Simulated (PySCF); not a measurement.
Run report: SiP3H7, core-level calculation

SiP3H7, SMILES P[SiH](P)P, computed with delta-SCF UKS PBE0, pcX-2 on the ionised atom, pcseg-1 elsewhere, spin-free X2C (PySCF 2.14.0).

Figures and captions count atoms from 1; the log counts them from 0 in places.

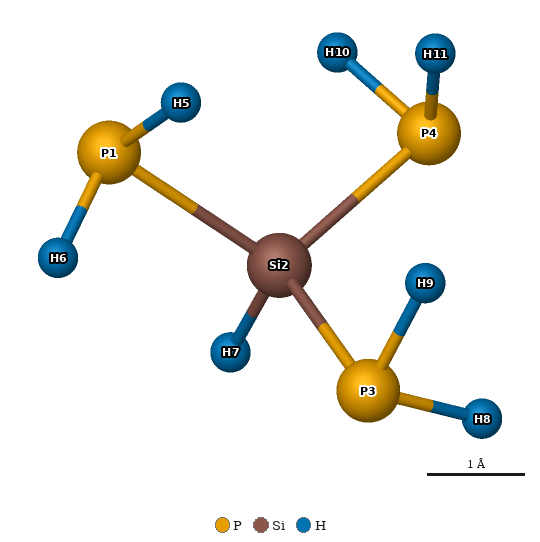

Fig. 1: The structure (ball-and-stick view, seen at a tilt; atoms are numbered from 1 in the order of the input).

**Input file**
```
{"job": {"kind": "xps", "xc": "PBE0"}, "charge": 0, "multiplicity": 1}
P     -1.660890    -1.216837     0.457759
Si    -0.047258    -0.129380    -0.704999
P      2.022352    -0.808887    -0.076384
P     -0.252475     2.118665    -0.501418
H     -1.073360    -0.896575     1.721559
H     -1.019014    -2.492011     0.378328
H     -0.219041    -0.475551    -2.149189
H      2.698987     0.260596    -0.743113
H      1.955103    -0.111370     1.170244
H     -1.676734     2.123202    -0.632980
H     -0.291730     2.061027     0.926918
```

The first line tells a small driver script what to run in PySCF; the rest is the geometry in Å.

Launch command:
```bash
OMP_NUM_THREADS=1 python <driver script> task.json out
```

**The program's output**
```
ground state, core basis on atom 0 (P), 149 functions
  cycle   1  E = -1320.06954712  |g| = 1.74e-01
  cycle   2  E = -1320.07263372  |g| = 1.57e-01
  cycle   3  E = -1320.08110543  |g| = 2.66e-02
  cycle   4  E = -1320.08128658  |g| = 1.14e-02
  cycle   5  E = -1320.08133572  |g| = 2.12e-03
  cycle   6  E = -1320.08133700  |g| = 3.01e-04
  E(ground) = -1320.08095168 Eh
hole in P 1s of atom 0
  cycle   1  E = -1240.01309206  |g| = 4.76e+00
  cycle   2  E = -1239.01741730  |g| = 2.37e+00
  cycle   3  E = -1236.56815520  |g| = 1.93e+00
  cycle   4  E = -1241.09985876  |g| = 2.70e-01
  cycle   5  E = -1241.15261582  |g| = 1.31e-01
  cycle   6  E = -1241.16514252  |g| = 3.99e-02
  cycle   7  E = -1241.16631902  |g| = 8.87e-03
  cycle   8  E = -1241.16637316  |g| = 2.13e-03
  cycle   9  E = -1241.16637757  |g| = 4.42e-04
  E(ion) = -1241.16592240 Eh   <S^2> = 0.7519   hole on atom = 1.000   binding energy = 2147.387 eV
hole in P 2p of atom 0
  cycle   1  E = -1314.68783561  |g| = 1.36e+00
  cycle   2  E = -1314.32054086  |g| = 1.28e+00
  cycle   3  E = -1314.99494845  |g| = 3.13e-01
  cycle   4  E = -1315.07243901  |g| = 9.35e-02
  cycle   5  E = -1315.07815742  |g| = 3.06e-02
  cycle   6  E = -1315.07874496  |g| = 8.16e-03
  cycle   7  E = -1315.07879253  |g| = 2.19e-03
  cycle   8  E = -1315.07879623  |g| = 4.14e-04
  E(ion) = -1315.07837012 Eh   <S^2> = 0.7528   hole on atom = 1.002   binding energy = 136.127 eV
  2p3/2 = 135.889 eV   2p1/2 = 136.771 eV
ground state, core basis on atom 1 (Si), 149 functions
  cycle   1  E = -1320.05183248  |g| = 2.07e-01
  cycle   2  E = -1320.05185093  |g| = 2.40e-02
  cycle   3  E = -1320.05181689  |g| = 2.16e-02
  cycle   4  E = -1320.05194189  |g| = 3.35e-03
  cycle   5  E = -1320.05194557  |g| = 1.69e-04
  E(ground) = -1320.05141140 Eh
hole in Si 1s of atom 1
  cycle   1  E = -1251.16614239  |g| = 4.39e+00
  cycle   2  E = -1251.11426512  |g| = 2.14e+00
  cycle   3  E = -1251.62844277  |g| = 9.40e-01
  cycle   4  E = -1252.19997295  |g| = 3.28e-01
  cycle   5  E = -1252.27691894  |g| = 2.72e-02
  cycle   6  E = -1252.27718381  |g| = 4.91e-03
  cycle   7  E = -1252.27719909  |g| = 1.17e-03
  cycle   8  E = -1252.27719985  |g| = 3.36e-04
  E(ion) = -1252.27668756 Eh   <S^2> = 0.7524   hole on atom = 1.000   binding energy = 1844.244 eV
hole in Si 2p of atom 1
  cycle   1  E = -1315.77921620  |g| = 1.23e+00
  cycle   2  E = -1315.48451261  |g| = 1.22e+00
  cycle   3  E = -1316.06915358  |g| = 2.99e-01
  cycle   4  E = -1316.13236502  |g| = 7.91e-02
  cycle   5  E = -1316.13680445  |g| = 5.43e-03
  cycle   6  E = -1316.13682585  |g| = 9.61e-04
  cycle   7  E = -1316.13682513  |g| = 5.73e-04
  cycle   8  E = -1316.13682857  |g| = 2.46e-04
  E(ion) = -1316.13631189 Eh   <S^2> = 0.7534   hole on atom = 1.002   binding energy = 106.535 eV
  2p3/2 = 106.345 eV   2p1/2 = 106.962 eV
```

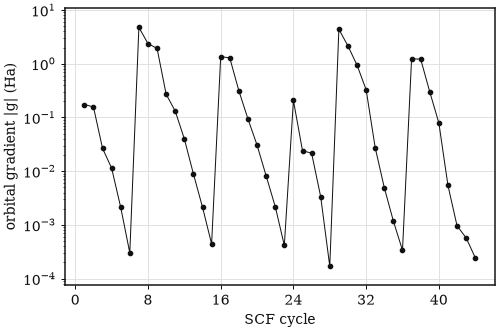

Fig. 2: Convergence of the self-consistent field: orbital gradient |g| against the SCF cycle. All cycles printed in the log are drawn one after another.

**Summary**

| quantity | value |
| --- | --- |
| outcome | converged |
| hardware | 1 CPU thread, shared host |
| wall time | 25 s |
| peak memory | 0.57 GiB |

Hardware used: one thread of Arm Neoverse V2. The machine was shared with other jobs.
